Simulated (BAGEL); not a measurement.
# HF/cc-pVDZ (density fitting with qzvpp-jkfit) run of CH6BClSi (SMILES CB([SiH3])Cl)

What is the vertical ionisation energy of CH6BClSi at HF/cc-pVDZ (density fitting with qzvpp-jkfit)? 

The results are computed with BAGEL 1.2.2.

### 1 Starting point

The species is CH6BClSi (10 atoms), meant as a singlet with charge 0. As SMILES, `CB([SiH3])Cl`. The coordinates come from a PBE0-D4/def2-TZVP relaxation.

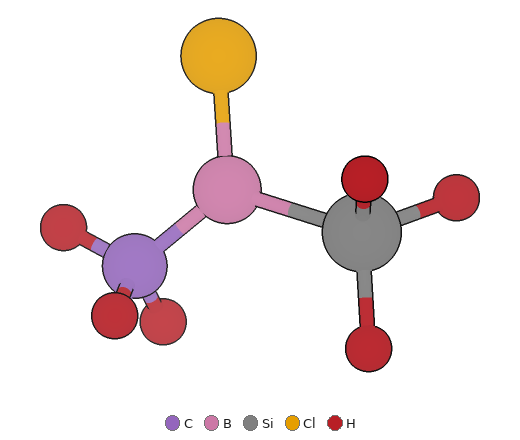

The structure, seen from a chosen angle (carbon purple, boron pink, silicon grey, chlorine amber, hydrogen red).

### 2 A single-point energy at HF/cc-pVDZ (density fitting with qzvpp-jkfit)

File input.json:

```json
{ "bagel" : [

{
  "title" : "molecule",
  "basis" : "cc-pvdz.json",
  "df_basis" : "qzvpp-jkfit",
  "angstrom" : "true",
  "geometry" : [
    { "atom" : "C", "xyz" : [   -0.588400,    1.315500,   -0.663400 ] },
    { "atom" : "B", "xyz" : [   -0.310400,   -0.206800,   -0.540800 ] },
    { "atom" : "Si", "xyz" : [    0.767900,   -1.065900,    0.944300 ] },
    { "atom" : "Cl", "xyz" : [   -0.967600,   -1.307100,   -1.745200 ] },
    { "atom" : "H", "xyz" : [    0.323400,    1.898300,   -0.494700 ] },
    { "atom" : "H", "xyz" : [   -1.258500,    1.599000,    0.160600 ] },
    { "atom" : "H", "xyz" : [   -1.052300,    1.620900,   -1.602400 ] },
    { "atom" : "H", "xyz" : [    0.003000,   -2.179400,    1.569400 ] },
    { "atom" : "H", "xyz" : [    1.146300,   -0.093200,    2.007300 ] },
    { "atom" : "H", "xyz" : [    2.019900,   -1.632500,    0.367700 ] }
  ]
},
{
  "title" : "hf"
},
{
  "title" : "print",
  "file" : "orbitals.molden",
  "orbitals" : "true"
}

]}
```

The basis set cc-pVDZ is read from a file made from the Basis Set Exchange's data (not shown).

Command:

```
$ BAGEL_NUM_THREADS=1 BAGEL input.json > input.out
```

Standard output:

```text
* using 1 threads per process

  ===============================================================
  ===============================================================

  *** Geometry ***

  { "atom" : "C", "xyz" : [     -1.111915,      2.485935,     -1.253644 ] },
  { "atom" : "B", "xyz" : [     -0.586571,     -0.390795,     -1.021964 ] },
  { "atom" : "Si", "xyz" : [      1.451121,     -2.014259,      1.784468 ] },
  { "atom" : "Cl", "xyz" : [     -1.828499,     -2.470061,     -3.297950 ] },
  { "atom" : "H", "xyz" : [      0.611137,      3.587267,     -0.934848 ] },
  { "atom" : "H", "xyz" : [     -2.378220,      3.021672,      0.303490 ] },
  { "atom" : "H", "xyz" : [     -1.988559,      3.063057,     -3.028097 ] },
  { "atom" : "H", "xyz" : [      0.005669,     -4.118469,      2.965736 ] },
  { "atom" : "H", "xyz" : [      2.166193,     -0.176122,      3.793247 ] },
  { "atom" : "H", "xyz" : [      3.817058,     -3.084978,      0.694852 ] },

  Number of auxiliary basis functions:      514

  Since a DF basis is specified, we compute 2- and 3-index integrals:
    o Being stored without compression. Storage requirement is 0.036 GB

  Number of basis functions:       94
  Number of electrons      :       48

    * METHOD: MOLECULE                             0.29

  *** RHF ***

  === Nuclear Repulsion ===
   182.5203916414

      * DIIS with orbital gradients will be used.

  === RHF iteration (cc-pvdz.json) ===
      0       -814.39004000          0.01099776           0.09
      1       -814.50297314          0.00419766           0.08
      2       -814.51626529          0.00133409           0.08
      3       -814.51797308          0.00016032           0.08
      4       -814.51801000          0.00005934           0.08
      5       -814.51801431          0.00001564           0.08
      6       -814.51801462          0.00000421           0.08
      7       -814.51801463          0.00000100           0.08
      8       -814.51801464          0.00000037           0.08
      9       -814.51801464          0.00000015           0.08
     10       -814.51801464          0.00000005           0.08
     11       -814.51801464          0.00000002           0.08
     12       -814.51801464          0.00000001           0.08
    * SCF iteration converged.

    * Permanent dipole moment:
           (   -0.006893,    -0.577330,    -0.170059) a.u.

    * METHOD: HF                                   1.31

    * METHOD: PRINT                                0.02

  ===============================================================
```

Run time: 1.8 s. Hardware: 1 thread of Arm Neoverse V1, shared host; peak memory 0.14 GiB.

### 3 The doublet cation, same level

File job.json:

```json
{ "bagel": [

{
  "title": "molecule",
  "basis": "cc-pvdz.json",
  "df_basis": "qzvpp-jkfit",
  "angstrom": true,
  "geometry": [
    { "atom": "C", "xyz": [   -0.588400,    1.315500,   -0.663400 ] },
    { "atom": "B", "xyz": [   -0.310400,   -0.206800,   -0.540800 ] },
    { "atom": "Si", "xyz": [    0.767900,   -1.065900,    0.944300 ] },
    { "atom": "Cl", "xyz": [   -0.967600,   -1.307100,   -1.745200 ] },
    { "atom": "H", "xyz": [    0.323400,    1.898300,   -0.494700 ] },
    { "atom": "H", "xyz": [   -1.258500,    1.599000,    0.160600 ] },
    { "atom": "H", "xyz": [   -1.052300,    1.620900,   -1.602400 ] },
    { "atom": "H", "xyz": [    0.003000,   -2.179400,    1.569400 ] },
    { "atom": "H", "xyz": [    1.146300,   -0.093200,    2.007300 ] },
    { "atom": "H", "xyz": [    2.019900,   -1.632500,    0.367700 ] }
  ]
},
{
  "title": "uhf",
  "charge": 1,
  "nopen": 1
},
{
  "title": "print",
  "file": "orbitals.molden",
  "orbitals": true
}

]}
```

The basis set cc-pVDZ is read from a file made from the Basis Set Exchange's data (not shown).

Command:

```
$ BAGEL_NUM_THREADS=1 BAGEL job.json > job.out
```

Standard output:

```text
* using 1 threads per process

  ===============================================================
  ===============================================================

  *** Geometry ***

  { "atom" : "C", "xyz" : [     -1.111915,      2.485935,     -1.253644 ] },
  { "atom" : "B", "xyz" : [     -0.586571,     -0.390795,     -1.021964 ] },
  { "atom" : "Si", "xyz" : [      1.451121,     -2.014259,      1.784468 ] },
  { "atom" : "Cl", "xyz" : [     -1.828499,     -2.470061,     -3.297950 ] },
  { "atom" : "H", "xyz" : [      0.611137,      3.587267,     -0.934848 ] },
  { "atom" : "H", "xyz" : [     -2.378220,      3.021672,      0.303490 ] },
  { "atom" : "H", "xyz" : [     -1.988559,      3.063057,     -3.028097 ] },
  { "atom" : "H", "xyz" : [      0.005669,     -4.118469,      2.965736 ] },
  { "atom" : "H", "xyz" : [      2.166193,     -0.176122,      3.793247 ] },
  { "atom" : "H", "xyz" : [      3.817058,     -3.084978,      0.694852 ] },

  Number of auxiliary basis functions:      514

  Since a DF basis is specified, we compute 2- and 3-index integrals:
    o Being stored without compression. Storage requirement is 0.036 GB

  Number of basis functions:       94
  Number of electrons      :       48

    * METHOD: MOLECULE                             0.29

  *** Open-shell HF ***

  === Nuclear Repulsion ===
   182.5203916414

      * DIIS with orbital gradients will be used.

  === UHF iteration (cc-pvdz.json) ===
      0       -814.04787741          0.01825948           0.16
      1       -814.14756031          0.00795308           0.16
      2       -814.16051615          0.00354249           0.16
      3       -814.16316072          0.00103637           0.15
      4       -814.16372689          0.00031260           0.15
      5       -814.16378986          0.00018651           0.15
      6       -814.16384769          0.00008437           0.16
      7       -814.16386444          0.00004955           0.16
      8       -814.16387447          0.00002080           0.16
      9       -814.16387623          0.00001336           0.15
     10       -814.16387704          0.00000802           0.16
     11       -814.16387726          0.00000566           0.16
     12       -814.16387734          0.00000364           0.16
     13       -814.16387738          0.00000228           0.16
     14       -814.16387740          0.00000129           0.16
     15       -814.16387740          0.00000080           0.16
     16       -814.16387741          0.00000053           0.16
     17       -814.16387741          0.00000032           0.15
     18       -814.16387741          0.00000022           0.16
     19       -814.16387741          0.00000014           0.16
     20       -814.16387741          0.00000010           0.15
     21       -814.16387741          0.00000007           0.16
     22       -814.16387741          0.00000006           0.15
     23       -814.16387741          0.00000004           0.15
     24       -814.16387741          0.00000002           0.16
     25       -814.16387741          0.00000002           0.15
     26       -814.16387741          0.00000001           0.16
     27       -814.16387741          0.00000001           0.16
    * SCF iteration converged.

    * S^2 (UHF) is 0.7637

    * Permanent dipole moment:
           (   -0.350481,    -0.610581,    -0.695192) a.u.

    * METHOD: UHF                                  4.56

    * METHOD: PRINT                                0.02

  ===============================================================
```

It took 5.1 s on 1 thread of Arm Neoverse V1, shared host; peak memory 0.14 GiB.

### 4 Outcome

Level: HF/cc-pVDZ (density fitting with qzvpp-jkfit).

```
                                          quantity          value
                    singlet CH6BClSi: total energy  -814.51801 Eh
                   singlet CH6BClSi: dipole moment         1.53 D
                     singlet CH6BClSi: HOMO energy      -10.76 eV
                     singlet CH6BClSi: LUMO energy        2.01 eV
                   singlet CH6BClSi: HOMO–LUMO gap       12.77 eV
                      doublet cation: total energy  -814.16388 Eh
                              doublet cation: ⟨S²⟩          0.764
vertical ionisation energy (to the doublet cation)       9.637 eV
```

Removing an electron at fixed nuclei costs 9.64 eV (222 kcal/mol). The negative HOMO energy of the first species, 10.76 eV, lies 1.12 eV above that difference.
